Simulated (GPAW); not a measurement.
# Run report: SnH$_{3}$, md calculation

System: SnH$_{3}$, multiplicity 2, SMILES [SnH3].
Method: BLYP/real-space grid, UKS, dispersion D3(BJ), scalar-relativistic datasets (GPAW 26.7.0).

The run did not end well. The geometry comes from this level: PBE0-D4/def2-TZVP.

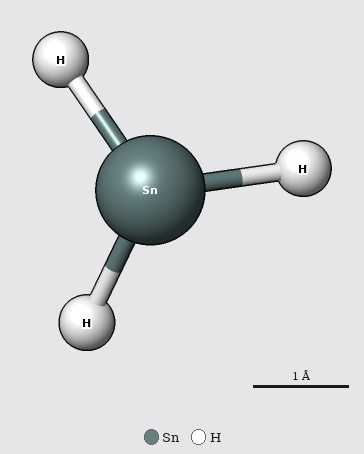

Fig. 1: The structure (ball-and-stick view, seen on its broad side). Sticks mark near contacts.

**Outcome**

- outcome: not converged
- hardware: 1 thread of Arm Neoverse V1, 24 GiB of memory available, shared host
- wall time: 3 min
- peak memory: 0.79 GiB

**What went wrong**

The run did not converge. Its last values are not results. Further notes kept with the run: datasets made with stock radii, not tested.

**The input (calc.py)**
```python
import numpy as np
from ase import Atoms, units
from ase.calculators.mixing import SumCalculator
from ase.md.velocitydistribution import MaxwellBoltzmannDistribution, Stationary, ZeroRotation
from ase.md.verlet import VelocityVerlet
from ase.units import Bohr
from dftd3.ase import DFTD3
from gpaw import GPAW, setup_paths
from gpaw.atom.configurations import parameters
from gpaw.atom.generator import Generator

positions_bohr = np.array(
              [[  0.529501,  -0.399866,  -0.513439],
               [  1.994039,   0.020787,   2.346473],
               [ -2.125942,  -2.215137,  -0.120942],
               [ -0.292719,   2.480266,  -1.750453]])
system = Atoms('SnHHH', positions=positions_bohr * Bohr)
system.set_cell([12.0, 12.0, 12.0])
system.center()
system.set_initial_magnetic_moments([1 / len(system)] * len(system))

for symbol in ['H', 'Sn']:
    Generator(symbol, xcname='BLYP', scalarrel=True, nofiles=True, txt=None).run(**parameters[symbol])
setup_paths.insert(0, '.')

calculator = GPAW(mode='fd',
                  h=0.2,
                  xc='BLYP',
                  occupations={'name': 'fermi-dirac', 'width': 0.0, 'fixmagmom': True},
                  eigensolver='rmm-diis',
                  maxiter=100,
                  symmetry='off',
                  txt='h3sn.txt')
system.calc = SumCalculator([DFTD3(method='BLYP', damping='d3bj'), calculator])

rng = np.random.default_rng(534)
MaxwellBoltzmannDistribution(system, temperature_K=500, rng=rng)
Stationary(system)
ZeroRotation(system)
dyn = VelocityVerlet(system, timestep=0.25 * units.fs, trajectory='md.traj', logfile='-')
dyn.run(50)
```

Launch command:
```bash
python3 calc.py
```

**What the program printed**
```
DeprecationWarning: Use thermalize_momenta
Time[ps]      Etot[eV]     Epot[eV]     Ekin[eV]    T[K]
gpaw.KohnShamConvergenceError
```
